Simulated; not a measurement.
# Single-point calculation of LuP

System: LuP (slab, 2 atoms in the cell).
Method: DFT, PBE, dispersion d3bj, plane waves, PAW, no spin polarisation.

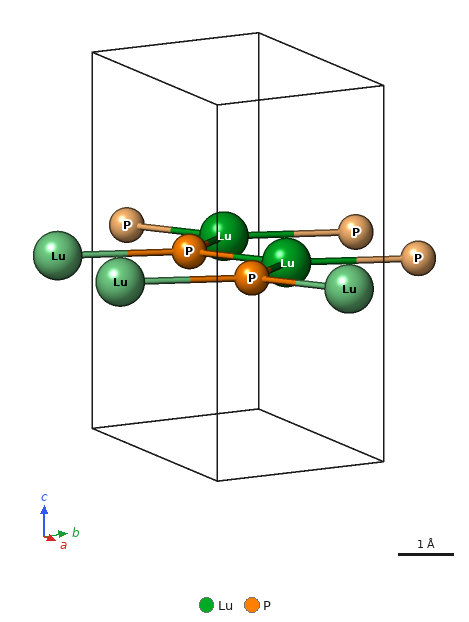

**Figure 1.** The structure (ball-and-stick view of the 2 × 1 repeat of the cell, with the vacuum cut short, seen slightly off an axis; neighbours outside the cell are drawn fainter). Near neighbours in the crystal (not all of them lie inside the picture): Lu has 3 P at 2.52 Å; P has 3 Lu at 2.52 Å.

## The input
```yaml
crystal:
  lattice:
    - [4.3722331077, 0.0, 0.0]
    - [-2.1861165539, 3.7864649426, 0.0]
    - [0.0, 0.0, 28.0]
  atoms:
    - { symbol: Lu, position: [0.3333333333, 0.6666666667, 0.5] }
    - { symbol: P, position: [0.6666666667, 0.3333333333, 0.5] }
  periodic: [true, true, false]
basis:
  ecutwfc: 420
  xc_grid: 4
kpoints:
  mp_grid: { grid: [9, 9, 1] }
hamiltonian:
  xc: pbe
  dispersion: d3bj
scf:
  occupations: { method: gaussian, width: 0.02 }
  convergence: { dr2_threshold: 1.0e-06 }
output:
  forces: true
  eigenvalues: true
  stress: true
```

Hardware: 2 threads of Arm Neoverse V1, 24 GiB of memory available, shared host.

Command:
```bash
dft run input.yaml --threads 2 --pin off --max-ram 5632MiB --backend cpu --events-out ev --progress --plain --runs-dir out
```

## Log
```
Warning: scf.convergence.dr2_threshold = 1e-6 eV is looser than this run's default, which is 1e-7 eV or tighter. The error in the forces grows as the threshold's square root, so leave the key out unless less accurate forces are enough
Warning: output.stress: scf.convergence.dr2_threshold = 1e-6 eV is looser than the 2e-10 eV advised for a printed stress (1e-10 eV for each atom of the cell: 2). What an SCF threshold leaves in a stress goes as its square root, and in the free energy as the threshold itself, and one threshold admits the most on a small cell: of the crystals measured, under no hybrid functional and no lock of the moments, on runs that ended without the residual-converged pass, on stresses that held no estimate of that error, the worst erred by over 100 MPa in a component at 1e-7 eV an atom and by under 5 at 1e-10. Set scf.convergence.dr2_threshold to 2e-10 eV or tighter. The threshold is an SCF's pass mark: one that does not reach it within its budget of iterations ends unconverged, or closes short of it on a stop that the run arms, and scf.convergence.dr2_threshold's page says what that costs each kind of run
Engine: dft, aarch64-unknown-linux-gnu
Pseudopotentials: kind: paw
Pseudopotential: Lu, paw, valence charge 25, recommended cutoff 420 eV (normal), Lu.paw
Pseudopotential: P, paw, valence charge 5, recommended cutoff 420 eV (normal), P.paw
Functional definition: PBE
  parameter kappa = 0.804
  parameter beta = 0.06672455060314922
  exchange = pbe_x(kappa = kappa, mu = beta*pi^2/3)
  correlation = pbe_c(beta = beta)
Crystal: 2 atoms, lattice volume = 463.549 Å³
Basis set: ecut = 420 eV, 9135 PW (Γ), exchange–correlation on 120×120×768 points (64 copies of the dense FFT grid, shifted against one another)
Bands: 19, of which v1, the nominal top of the filled ones, is band 15 counted from 1 (14 counted from 0)
Symmetry: 12 space group operations
Space group: P-6m2 (ITA 187), of the structure as read, at distance tolerance 7.7e-5 Å
k-points: 12 of 81 (time reversal used)
Non-local potential: Lu, projectors of the file, l = 0: 3, l = 1: 2, l = 2: 2, l = 3: 3
Non-local potential: P, projectors of the file, l = 0: 2, l = 1: 2, l = 2: 2
PAW form: soft (Blöchl's): semilocal exchange-correlation on the pseudo side does not see the compensation charge
PAW one-centre angular grid: Lu, 590 points (default); XC on 64 Gauss nodes
PAW one-centre angular grid: P, 110 points (default); XC on 64 Gauss nodes
Initial density: superposition of atomic densities (neutral atoms: chi_scale 0, normalization atom), corrected by the library's trained network
Initial wavefunctions: pseudopotential atomic-orbital guess
Functional: x = pbe(κ = 0.804, μ = 0.2195149727645171), c = pbe(β = 0.06672455060314922)
SCF iter   1: F=—  HF=-15488.959355 eV  |F-HF|=—  |Δ(HF+E_count)|=         —  Δρ=1.64e-3  dr2=1.63e-2  ethr=1.77e-3  ⟨swp⟩=10.9  Hψ=1676  notcnv=0
preconditioner: auto → Resta (q_TF=auto, 1.729 Å⁻¹)  ε∞=2.3  [insulator: Δε(μ)=1.650 eV  Ē_g=6.981 eV  σ=0.020 eV  W_gap=1.00  n_scr=44 (ndim 8)  ℏωp=8.1 eV  f_vac=0.824  D(μ)=0.00/eV (n_scr^D=0)  ε∞_Penn≈2.3  vacuum switching on, ρ_ref=3.5e-3 e/Å³]
SCF iter   2: F=—  HF=-15488.961152 eV  |F-HF|=—  |Δ(HF+E_count)|=   1.80e-3  Δρ=7.05e-4  dr2=2.62e-3  ethr=5.44e-5  ⟨swp⟩=3.1  Hψ=638  notcnv=0
SCF iter   3: F=—  HF=-15488.961672 eV  |F-HF|=—  |Δ(HF+E_count)|=   5.21e-4  Δρ=2.70e-4  dr2=3.11e-4  ethr=8.74e-6  ⟨swp⟩=3.1  Hψ=496  notcnv=0
SCF iter   4: F=—  HF=-15488.961654 eV  |F-HF|=—  |Δ(HF+E_count)|=   1.88e-5  Δρ=9.08e-5  dr2=2.90e-5  ethr=1.04e-6  ⟨swp⟩=3.3  Hψ=570  notcnv=0
SCF iter   5: F=—  HF=-15488.961697 eV  |F-HF|=—  |Δ(HF+E_count)|=   4.34e-5  Δρ=3.21e-5  dr2=3.17e-6  ethr=9.66e-8  ⟨swp⟩=3.4  Hψ=535  notcnv=0
SCF iter   6: F=-15488.961702 eV  HF=-15488.961701 eV  |F-HF|=2.38e-7  |Δ(HF+E_count)|=   4.38e-6  Δρ=4.90e-6  dr2=9.39e-8  ethr=3.33e-9  ⟨swp⟩=12.3  Hψ=1564  notcnv=0
SCF 1 converged in 6 iterations: F = -15488.961702 eV  dr2 = 9.39e-8
  greatest PAW one-centre occupation: 0.998 electrons in one spin orbital (limit 2), on the Lu atom at site 0 (counted from 0), in its partial waves of l = 0
SCF converged after 6 iterations
Free energy (F): -15488.961702 eV
Harris-Foulkes:  -15488.961701 eV  (|F-HF|=2.38e-7)
Internal energy: -15488.961702 eV  (E = F + TS)
E sigma→0 (E₀):  -15488.961702 eV
Fermi energy:    -3.745224 eV
--- Per-component energies (eV) ---
  E_band       = -489.261135
  E_kinetic    = 488.953018
  E_local      = -39256.230132  (includes V_loc(G=0)·N_el)
  E_nonlocal   = 611.725268
  E_hartree    = 18820.236839
  E_xc         = -279.463855
  E_vxc        = -318.536868  (∫ρ·V_xc dr)
  E_paw        = -7944.052375  (= ΣΔE_a)
  E_vpaw       = 344.355329  (= ΣTr[D̂ρ^β])
  E_aug_tail   = 0.000040  (compensation charges beyond the density's cutoff)
  E_ewald      = 12070.119795
  E_disp       = -0.250300  (pairwise vdW)
  E_smearing   = -0.000000  (= −TS)
  E_closure    = -0.000000  (closes the sum)
  Σ components = -15488.961702   (vs F -15488.961702, Δ=0.00e0)
--- Forces (eV/Å), atoms counted from 1 ---
  atom   1  Lu    -0.00000000    -0.00000000     0.00000000
  atom   2  P      0.00000000     0.00000000     0.00000000
  max |Σ_I F_I| component: 3.70e-17 eV/Å
--- 2D stress c σ (N/m, compression-positive) ---
        1.864516       0.000000       0.000000
        0.000000       1.864516       0.000000
        0.000000       0.000000       0.000000
  P = ½ c Tr σ = 1.8645 N/m
--- Band table (eV; the first three rows and the last of 12) ---
  k-point 0: bands = ["-60.1807", "-31.1645", "-30.7591", "-30.7591", "-13.3508", "-9.0077", "-8.9737", "-8.9737", "-8.9032", "-8.9032", "-8.7939", "-8.7779", "-5.7999", "-5.7999", "-5.0633", "-2.8632", "-0.7746", "-0.7746", "-0.4042"]
  k-point 1: bands = ["-60.1806", "-31.1640", "-30.7652", "-30.7605", "-13.2622", "-9.0059", "-8.9745", "-8.9736", "-8.9040", "-8.9025", "-8.7982", "-8.7793", "-5.9643", "-5.6871", "-5.0761", "-2.7348", "-0.8441 (-0.8440°)", "-0.8106", "-0.2117"]
  k-point 2: bands = ["-60.1805", "-31.1629", "-30.7807", "-30.7639", "-13.0280", "-9.0013", "-8.9766", "-8.9730", "-8.9060", "-8.9006", "-8.8080", "-8.7872", "-6.2920", "-5.3756", "-5.1054", "-2.4315", "-1.0080 (-1.0080°)", "-0.8260", "0.2093"]
  k-point 11: bands = ["-60.1800", "-31.1603", "-30.8036", "-30.7859", "-12.3937", "-8.9892", "-8.9867", "-8.9467", "-8.9106", "-8.8982", "-8.8837", "-8.8153", "-6.3225", "-5.1382", "-5.0910", "-2.3267", "-2.2155", "-1.6450", "0.4420"]
  ° read free of the cell's end (the report's vacuum.weakly_bound_levels)
```

## Key numbers

| quantity | value |
| --- | --- |
| outcome | converged |
| electrons treated | 30 |
| free energy | −15488.9617 eV |
| Fermi energy | −3.745 eV |
| gap on the k-point mesh | 1.76 eV |
| largest force (length of the vector) | under 0.001 eV/Å |
| wall time | 6.4 s (CPU time 12 s) |
| peak memory | 0.89 GiB |

## Remarks

Settings chosen away from the usual ones: scf.convergence.dr2_threshold set to 1e-06; basis.xc_grid set to 4. Warnings of the run: the SCF threshold is loose for the printed forces; the SCF threshold is looser than advised for the printed stress.
